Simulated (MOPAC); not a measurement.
**PM6 run of C8H6 (phenylacetylene)**

What is the vertical ionisation energy of C8H6 (phenylacetylene) at PM6? 

The calculation is run with MOPAC 23.2.5.

6 further runs of the same task are left out: 1 that didn't finish, 5 set aside as unsound or not needed.

### 1 Starting point

The species is C8H6 (14 atoms), meant as a singlet with charge 0. SMILES: `C#Cc1ccccc1`. Geometry: optimised at PM6.

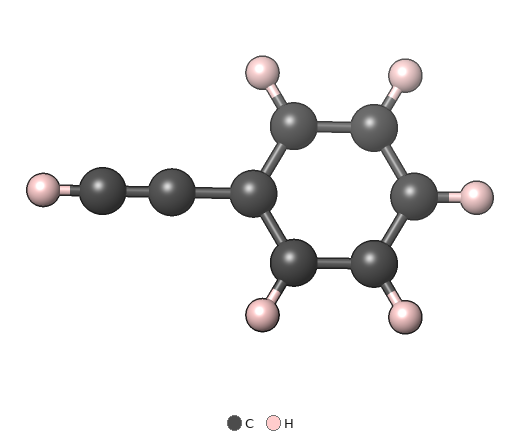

Viewed from a chosen angle; carbon dark grey, hydrogen pink.

### 2 Vibrational wavenumbers at PM6

c8h6.mop reads:

```
THERMO(298,398,100) FORCE PM6 AUX(PRECISION=6) T=10M THREADS=1
C8H6, PM6

C 1.327343 1 -0.516766 1 3.031553 1
C 0.849077 1 -0.331865 1 1.939862 1
C 0.286139 1 -0.114088 1 0.654558 1
C 0.574402 1 1.069926 1 -0.049057 1
C 0.017833 1 1.278267 1 -1.312564 1
C -0.823492 1 0.315234 1 -1.879505 1
C -1.110770 1 -0.862145 1 -1.180993 1
C -0.560441 1 -1.082069 1 0.083289 1
H 1.736836 1 -0.675118 1 3.966363 1
H 1.229754 1 1.818215 1 0.394226 1
H 0.240340 1 2.194503 1 -1.857799 1
H -1.254928 1 0.482137 1 -2.864934 1
H -1.766063 1 -1.610922 1 -1.623936 1
H -0.782769 1 -1.997891 1 0.628956 1
```

Command:

```bash
$ mopac c8h6.mop
```

c8h6.out:

```text
MOPAC v23.2.5
PM6 CALCULATION RESULTS
[...]
           Empirical Formula: C8 H6  =    14 atoms
      MOLECULAR POINT GROUP   :   C2v
[...]
 DIPOLE           X         Y         Z       TOTAL
 POINT-CHG.     0.777     0.000     0.000     0.777
 HYBRID        -0.181    -0.000    -0.000     0.181
 SUM            0.596     0.000     0.000     0.596
          GRADIENT NORM =   0.01345
[...]
          ZERO POINT ENERGY      65.091 KCAL/MOL
[...]
 FREQUENCY           130.95         C  3 -- C  4         +10.9% (164.9%)      0.0%
[...]
 FREQUENCY           162.93         C  3 -- C  4         +12.7% (271.3%)      0.3%
[...]
 FREQUENCY          2754.48         C  6 -- H 12         +48.0% ( 70.0%)    100.0%
[...]
 FREQUENCY          2757.13         C  7 -- H 13         +26.4% ( 51.9%)    100.0%
[...]
 FREQUENCY          2767.19         C  6 -- H 12         +27.4% ( 52.8%)    100.0%
[...]
 FREQUENCY          2885.88         C  1 -- H  9         +85.1% ( 96.9%)    100.0%
[...]
   TEMP. (K)   PARTITION FUNCTION   H.O.F.    ENTHALPY  HEAT CAPACITY ENTROPY
                                   KCAL/MOL   CAL/MOLE    CAL/K/MOL  CAL/K/MOL
 298.00  VIB.     0.1021D+02                  2287.4914    19.0147    12.2923
         ROT.     0.1340D+06                   888.2803     2.9808    26.4415
         INT.     0.1368D+07                  3175.7717    21.9955    38.7339
         TRA.     0.9979D+27                  1480.4672     4.9680    39.7788
         TOT.                       78.378    4656.2389    26.9635    78.5126
 298.00  VIB.     0.1021D+02                  2287.4914    19.0147    12.2923
         ROT.     0.1340D+06                   888.2803     2.9808    26.4415
[...]
           FORCE CONSTANT IN CARTESIAN COORDINATES (Millidynes/A)
    ATOM   CHEMICAL       X               Y               Z
   NUMBER   SYMBOL  FORCE CONSTANT  FORCE CONSTANT  FORCE CONSTANT
      1       C       23.316444        1.031068        1.031970
      2       C       25.982379        1.523891        1.279065
      3       C       11.962926        8.164643        4.174698
      4       C       10.166913        7.711914        3.952774
      5       C       10.101674        7.873377        4.022289
      6       C        9.539417        8.253238        4.144013
      7       C       10.101573        7.873493        4.022273
      8       C       10.166983        7.711833        3.952785
      9       H        4.426581        0.342970        0.340753
     10       H        1.692959        2.662707        1.098726
[...]
 * JOB ENDED NORMALLY *
[...]
```

Wall time 0.4 s (1 thread of Arm Neoverse N1, shared host).

### 3 The doublet cation: a single-point energy at PM6

run.mop reads:

```
DISP UHF DOUBLET CHARGE=1 1SCF PM6 AUX(PRECISION=9) THREADS=1
job C8H6

C      1.327343 1    -0.516766 1     3.031553 1
C      0.849077 1    -0.331865 1     1.939862 1
C      0.286139 1    -0.114088 1     0.654558 1
C      0.574402 1     1.069926 1    -0.049057 1
C      0.017833 1     1.278267 1    -1.312564 1
C     -0.823492 1     0.315234 1    -1.879505 1
C     -1.110770 1    -0.862145 1    -1.180993 1
C     -0.560441 1    -1.082069 1     0.083289 1
H      1.736836 1    -0.675118 1     3.966363 1
H      1.229754 1     1.818215 1     0.394226 1
H      0.240340 1     2.194503 1    -1.857799 1
H     -1.254928 1     0.482137 1    -2.864934 1
H     -1.766063 1    -1.610922 1    -1.623936 1
H     -0.782769 1    -1.997891 1     0.628956 1
```

Command:

```bash
$ mopac run.mop
```

run.out (excerpt; [...] marks lines left out):

```text
MOPAC v23.2.5
PM6 CALCULATION RESULTS
[...]
           Empirical Formula: C8 H6  =    14 atoms
      MOLECULAR POINT GROUP   :   C2v
[...]
     SCF FIELD WAS ACHIEVED
[...]
     *    WARNING - An energy term is incorrect or missing!
     *    FINAL HEAT OF FORMATION     =    283.56162 KCAL/MOL
     *    SUM OF CONTRIBUTIONS TO HoF =    271.56162 KCAL/MOL
     *                     DIFFERENCE =     12.00000 KCAL/MOL
          TOTAL ENERGY            =      -1050.15844 EV
          ELECTRONIC ENERGY       =      -4614.47436 EV
          CORE-CORE REPULSION     =       3564.31593 EV
          COSMO AREA              =        149.69 SQUARE ANGSTROMS
          COSMO VOLUME            =        140.98 CUBIC ANGSTROMS
          IONIZATION POTENTIAL    =         15.164575 EV
          ALPHA SOMO LUMO (EV)    =        -15.165 -6.018
          BETA  SOMO LUMO (EV)    =        -15.372 -8.399
          NO. OF ALPHA ELECTRONS  =         19
          NO. OF BETA  ELECTRONS  =         18
[...]
                             CARTESIAN COORDINATES
[...]
              NET ATOMIC CHARGES AND DIPOLE CONTRIBUTIONS
  ATOM NO.   TYPE          CHARGE      No. of ELECS.   s-Pop       p-Pop
    1          C           0.139667        3.8603     1.17337     2.68696
    2          C          -0.256464        4.2565     1.10746     3.14900
    3          C           0.327013        3.6730     1.08974     2.58324
    4          C          -0.131062        4.1311     1.12819     3.00287
    5          C          -0.119734        4.1197     1.12085     2.99889
    6          C           0.054255        3.9457     1.13535     2.81039
    7          C          -0.119731        4.1197     1.12085     2.99889
    8          C          -0.131058        4.1311     1.12819     3.00287
    9          H           0.222000        0.7780     0.77800
   10          H           0.208115        0.7919     0.79188
   11          H           0.203719        0.7963     0.79628
   12          H           0.191445        0.8086     0.80855
[...]
 DIPOLE           X         Y         Z       TOTAL
 POINT-CHG.     0.063    -0.024     0.143     0.158
 HYBRID         0.066    -0.026     0.151     0.167
 SUM            0.129    -0.050     0.294     0.325
[...]
                    (S**2)  =    0.839412
[...]
 * JOB ENDED NORMALLY *
[...]
```

Run time: 0.06 s. Hardware: 1 thread of Arm Neoverse N1, shared host.

### 4 Summary of results

Level: PM6.

```
                                          quantity           value
                     run 2, PM6: heat of formation   78.4 kcal/mol
            run 2, PM6: lowest harmonic wavenumber        131 cm⁻¹
           run 2, PM6: highest harmonic wavenumber       2886 cm⁻¹
                     run 2, PM6: zero-point energy    272.3 kJ/mol
                      doublet cation: total energy    -38.59261 Eh
        doublet cation: HOMO energy (over α and β)       -15.16 eV
        doublet cation: LUMO energy (over α and β)        -8.40 eV
                 doublet cation: heat of formation  283.6 kcal/mol
                              doublet cation: ⟨S²⟩           0.839
vertical ionisation energy (to the doublet cation)        8.898 eV
```

In words: The vertical ionisation energy comes to 8.90 eV (858 kJ/mol). All 36 modes (run 2, PM6) are real, so the shape is a minimum at this level.
